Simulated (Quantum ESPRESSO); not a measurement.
# 2H-MoSSe, 1 layer: a series in the field along the normal, part 2 of 4

Wanted: a table for 2H-MoSSe, 1 layer against the field along the normal, and what can be fitted to it.

Quantum ESPRESSO 7.5; plane-wave DFT, PBE, GBRV ultrasoft pseudopotentials.

So far. Step 2 (Relaxing cell and ions of the reference):  The last row is no step: it is a fresh SCF in the final cell with a new plane-wave basis, +0 meV from the row before.

### 3. SCF with pw.x, 0 V/Å

The self-consistent run of this member.

Level of this step: plane-wave DFT, PBE, GBRV ultrasoft pseudopotentials (Quantum ESPRESSO 7.5).

The input, m0.scf.in:

```
&control
  prefix = 'm0.scf'
  outdir = './out'
  pseudo_dir = './pseudo'
  calculation = 'scf'
  tprnfor = .true.
  tefield = .true.
  dipfield = .true.
/
&system
  ibrav = 0
  nat = 3
  ntyp = 3
  ecutwfc = 40
  ecutrho = 200
  occupations = 'smearing'
  smearing = 'fd'
  degauss = 0.002
  edir = 3
  emaxpos = 0.97
  eopreg = 0.04
  eamp = 0.0
  nbnd = 19
/
&electrons
  conv_thr = 1e-09
  mixing_beta = 0.4
  electron_maxstep = 120
  mixing_mode = 'plain'
/
ATOMIC_SPECIES
  Se  78.9710  se_pbe_v1.uspp.F.UPF
  Mo  95.9500  mo_pbe_v1.uspp.F.UPF
  S   32.0600  s_pbe_v1.4.uspp.F.UPF
CELL_PARAMETERS angstrom
  3.21824305600000 0.00000000000000 0.00000000000000
  -1.60912152800000 2.78708024200000 0.00000000000000
  0.00000000000000 0.00000000000000 20.39307137800000
ATOMIC_POSITIONS crystal
  Se  0.333333333300 0.666666666700 0.420951816100
  Mo  0.000000000000 0.000000000000 0.504718729100
  S   0.333333333300 0.666666666700 0.579816111300
K_POINTS automatic
  12 12 1 0 0 0
```

The run is started by

```console
$ OMP_NUM_THREADS=1 mpirun -n 4 pw.x -nk 4 -in m0.scf.in > m0.scf.out
```

The program printed:

```text
[banner, memory and clock lines left out]
Program PWSCF v.7.5 starts
[citation notice left out]

[...]
bravais-lattice index     =            0
     lattice parameter (alat)  =       6.0816  a.u.
     unit-cell volume          =    1234.3762 (a.u.)^3
     number of atoms/cell      =            3
     number of atomic types    =            3
     number of electrons       =        26.00
     number of Kohn-Sham states=           19
     kinetic-energy cutoff     =      40.0000  Ry
     charge density cutoff     =     200.0000  Ry
     scf convergence threshold =      1.0E-09
     mixing beta               =       0.4000
     number of iterations used =            8  plain     mixing
     Exchange-correlation=  SLA  PW   PBX  PBC
                           (   1   4   3   4   0   0   0)

[...]
PseudoPot. # 1 for Se read from file:
     ./pseudo/se_pbe_v1.uspp.F.UPF
     Pseudo is Ultrasoft + core correction, Zval =  6.0
     Generated by new atomic code, or converted to UPF format
     Using radial grid of  877 points,  6 beta functions with:
                l(1) =   0
                l(2) =   0
                l(3) =   1
                l(4) =   1
                l(5) =   2
                l(6) =   2
     Q(r) pseudized with  8 coefficients,  rinner =    1.300   1.300   1.300
                                                       1.300   1.300

     PseudoPot. # 2 for Mo read from file:
     ./pseudo/mo_pbe_v1.uspp.F.UPF
     Pseudo is Ultrasoft + core correction, Zval = 14.0
     Generated by new atomic code, or converted to UPF format
     Using radial grid of  889 points,  6 beta functions with:
                l(1) =   0
                l(2) =   0
                l(3) =   1
                l(4) =   1
                l(5) =   2
                l(6) =   2
     Q(r) pseudized with  6 coefficients,  rinner =    1.000   1.000   1.000
                                                       1.000   1.000

     PseudoPot. # 3 for S  read from file:
     ./pseudo/s_pbe_v1.4.uspp.F.UPF
     Pseudo is Ultrasoft + core correction, Zval =  6.0
     Generated by new atomic code, or converted to UPF format
     Using radial grid of  907 points,  6 beta functions with:
                l(1) =   0
                l(2) =   0
                l(3) =   1
                l(4) =   1
                l(5) =   2
                l(6) =   2
     Q(r) pseudized with  8 coefficients,  rinner =    1.300   1.300   1.300
                                                       1.300   1.300

     atomic species   valence    mass     pseudopotential
     Se                6.00    78.97100     Se( 1.00)
     Mo               14.00    95.95000     Mo( 1.00)
     S                 6.00    32.06000     S ( 1.00)

     No symmetry found

[...]
number of k points=    74  Fermi-Dirac smearing, width (Ry)=  0.0020
[...]
Dense  grid:    59063 G-vectors     FFT dimensions: (  27,  27, 180)

     Smooth grid:    42215 G-vectors     FFT dimensions: (  25,  25, 160)

     Initial potential from superposition of free atoms

     starting charge      25.9988, renormalised to      26.0000

     negative rho (up, down):  2.764E-03 0.000E+00

     Adding external electric field

     Computed dipole along edir(3) :
        Dipole               -0.0000 Ry au,         -0.0001 Debye
        Dipole field         -0.0000 Ry au,

        Potential amp.        0.0000 Ry
        Total length         36.9958 bohr

     Starting wfcs are   21 randomized atomic wfcs

     per-process dynamical memory:    69.2 Mb

     Self-consistent Calculation

     iteration #  1     ecut=    40.00 Ry     beta= 0.40
     Davidson diagonalization with overlap
     ethr =  1.00E-02,  avg # of iterations =  4.5

     Threshold (ethr) on eigenvalues was too large:
     Diagonalizing with lowered threshold

     Davidson diagonalization with overlap
     ethr =  7.63E-04,  avg # of iterations =  1.2

     negative rho (up, down):  2.823E-03 0.000E+00

     Adding external electric field

     Computed dipole along edir(3) :
        Dipole               -0.4309 Ry au,         -1.0951 Debye
        Dipole field         -0.0044 Ry au,

        Potential amp.        0.3246 Ry
        Total length         36.9958 bohr

     total energy              =    -207.13277814 Ry
     estimated scf accuracy    <       0.21347582 Ry

     iteration #  2     ecut=    40.00 Ry     beta= 0.40
[...]
negative rho (up, down):  2.760E-03 0.000E+00

[...]
Dipole                0.0419 Ry au,          0.1065 Debye
[...]
total energy              =    -207.10391895 Ry
     estimated scf accuracy    <       0.98763898 Ry

     iteration #  3     ecut=    40.00 Ry     beta= 0.40
[...]
negative rho (up, down):  2.760E-03 0.000E+00

[...]
Dipole               -0.0979 Ry au,         -0.2489 Debye
[...]
total energy              =    -207.19957692 Ry
     estimated scf accuracy    <       0.07304248 Ry

     iteration #  4     ecut=    40.00 Ry     beta= 0.40
[...]
negative rho (up, down):  2.786E-03 0.000E+00

[...]
Dipole               -0.0691 Ry au,         -0.1757 Debye
[...]
total energy              =    -207.20857233 Ry
     estimated scf accuracy    <       0.01700045 Ry

     iteration #  5     ecut=    40.00 Ry     beta= 0.40
[...]
negative rho (up, down):  2.799E-03 0.000E+00

[...]
Dipole               -0.0691 Ry au,         -0.1758 Debye
[...]
total energy              =    -207.21031814 Ry
     estimated scf accuracy    <       0.00069335 Ry

     iteration #  6     ecut=    40.00 Ry     beta= 0.40
[...]
c_bands:  1 eigenvalues not converged
     c_bands:  1 eigenvalues not converged
[...]
negative rho (up, down):  2.800E-03 0.000E+00

[...]
Dipole               -0.0717 Ry au,         -0.1822 Debye
[...]
total energy              =    -207.21040121 Ry
     estimated scf accuracy    <       0.00006917 Ry

     iteration #  7     ecut=    40.00 Ry     beta= 0.40
[...]
negative rho (up, down):  2.801E-03 0.000E+00

[...]
Dipole               -0.0717 Ry au,         -0.1823 Debye
[...]
total energy              =    -207.21043496 Ry
     estimated scf accuracy    <       0.00000403 Ry

     iteration #  8     ecut=    40.00 Ry     beta= 0.40
[...]
negative rho (up, down):  2.802E-03 0.000E+00

[...]
Dipole               -0.0716 Ry au,         -0.1819 Debye
[...]
total energy              =    -207.21043618 Ry
     estimated scf accuracy    <       0.00000019 Ry

     iteration #  9     ecut=    40.00 Ry     beta= 0.40
[...]
negative rho (up, down):  2.803E-03 0.000E+00

[...]
Dipole               -0.0714 Ry au,         -0.1816 Debye
[...]
total energy              =    -207.21043631 Ry
     estimated scf accuracy    <       0.00000014 Ry

     iteration # 10     ecut=    40.00 Ry     beta= 0.40
[...]
negative rho (up, down):  2.803E-03 0.000E+00

[...]
Dipole               -0.0715 Ry au,         -0.1818 Debye
[...]
total energy              =    -207.21043634 Ry
     estimated scf accuracy    <       0.00000002 Ry

     iteration # 11     ecut=    40.00 Ry     beta= 0.40
[...]
negative rho (up, down):  2.804E-03 0.000E+00

[...]
Dipole               -0.0715 Ry au,         -0.1816 Debye
[...]
End of self-consistent calculation

          k = 0.0000 0.0000 0.0000 (  5237 PWs)   bands (ev):

   -61.4867 -35.6440 -35.4264 -35.4264 -14.9642 -13.6533  -6.2111  -3.0962
    -3.0962  -2.6546  -1.8134  -1.8134  -0.7435   2.2200   2.2200   2.5588
     2.5588   3.7477   4.4584

          k = 0.0000 0.0962 0.0000 (  5235 PWs)   bands (ev):

   -61.4846 -35.6395 -35.4491 -35.4316 -14.8629 -13.6029  -6.0918  -3.3780
    -3.0167  -2.8431  -1.9509  -1.7505  -0.7699   2.0348   2.1517   2.3031
     2.4992   3.9069   4.5997

[...]
the Fermi energy is    -0.0413 ev

!    total energy              =    -207.21043634 Ry
     estimated scf accuracy    <          7.0E-10 Ry
     smearing contrib. (-TS)   =      -0.00000000 Ry
     internal energy E=F+TS    =    -207.21043634 Ry

     The total energy is F=E-TS. E is the sum of the following terms:
     one-electron contribution =   -1108.00299732 Ry
     hartree contribution      =     554.79200019 Ry
     xc contribution           =     -57.57634932 Ry
     ewald contribution        =     403.57685813 Ry
     electric field correction =       0.00005198 Ry

     convergence has been achieved in  11 iterations

     negative rho (up, down):  2.804E-03 0.000E+00

     Forces acting on atoms (cartesian axes, Ry/au):

     atom    1 type  1   force =     0.00000011   -0.00000006   -0.00469545
     atom    2 type  2   force =    -0.00000012    0.00000008   -0.00005952
     atom    3 type  3   force =     0.00000001   -0.00000002    0.00475497

     Total force =     0.006683     Total SCF correction =     0.000097

[...]
```

It took 45 s on 4 MPI ranks of Arm Neoverse V1, shared host; peak memory 0.47 GiB; 3 min of CPU time.

Read from the output:

| Item | Value |
| --- | --- |
| free energy | -2819.2416 eV |
| Fermi energy | -0.0413 eV |
| dipole along the normal | -0.03781 e·Å |
| valence top, on the run's zero | -0.6670 eV |
| conduction bottom, on the run's zero | 0.9997 eV |
| gap by band count | 1.667 eV |

### 4. Potential by pp.x, 0 V/Å

plot_num = 11 writes the bare and Hartree potential, from which vacuum levels or, in a crystal, the mean potential are read.

The input, m0.pot.in:

```
&inputpp
  prefix = 'm0.scf'
  outdir = './out'
  filplot = 'm0.pot.dat'
  plot_num = 11
/
```

The run is started by

```console
$ OMP_NUM_THREADS=1 mpirun -n 4 pp.x -in m0.pot.in > m0.pot.out
```

The program printed:

```text
[banner, memory and clock lines left out]
Program POST-PROC v.7.5 starts

          URL

     ./out/m0.scf.save/

     IMPORTANT: XC functional enforced from input :
     Exchange-correlation= PBE
                           (   1   4   3   4   0   0   0)
     Any further DFT definition will be discarded
     Please, verify this is what you really want

     negative rho (up, down):  2.804E-03 0.000E+00

     Adding external electric field

     Computed dipole along edir(3) :
        Dipole               -0.0715 Ry au,         -0.1816 Debye
        Dipole field         -0.0007 Ry au,

        Potential amp.        0.0538 Ry
        Total length         36.9958 bohr

     Calling punch_plot, plot_num =  11

     Adding external electric field

     Computed dipole along edir(3) :
        Dipole               -0.0715 Ry au,         -0.1816 Debye
        Dipole field         -0.0007 Ry au,

        Potential amp.        0.0538 Ry
        Total length         36.9958 bohr

     Writing data to file  m0.pot.dat
     Message from routine chdens:
     namelist plot not found or invalid, exiting
```

Run time: 1.1 s. Hardware: 4 MPI ranks; peak memory 0.09 GiB; 4.2 s of CPU time.

Read from the output:

| Property | Result |
| --- | --- |
| slope of the potential above | 1.95e-5 eV/Å |
| upper vacuum line continued to the top atoms, over the valence top | 6.005 eV |
| slope of the potential below | -3.36e-5 eV/Å |
| lower vacuum line continued to the bottom atoms, over the valence top | 5.242 eV |
| vacuum level at the upper face over the valence top of the mesh | 6.005 eV |
| vacuum level at the lower face over the valence top of the mesh | 5.243 eV |

Electrostatic potential energy of an electron, with the sawtooth; zero at the highest filled level of the SCF mesh. The potential energy, planar mean by z:

```csv
z (Å),"potential energy, planar mean (eV)"
0,5.43
2,5.24
4,5.24
6,5.22
8,-4.66
10,-20.5
12,-11.2
14,5.95
16,6.01
18,6.01
20,5.80
```

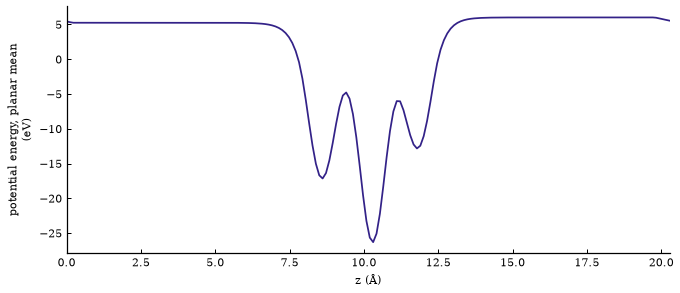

Potential energy, planar mean, plotted against z.

(Continued in part 3 of 4.)

[Logs are printed without paths, hosts, clocks, repeated set-up lines and the standing remarks that a program may print on its own settings, such as how far it seeks lower states.]

[Hosts, paths, dates, database ids (printed as entryN), source tags and the programs' standing remarks are cut or masked in the printed files.]

[Maps of the electrostatic potential energy from the unnamed code leave out the sawtooth potential of an applied field or a dipole correction, so their vacuum need not be flat; planar profiles and work functions include it.]
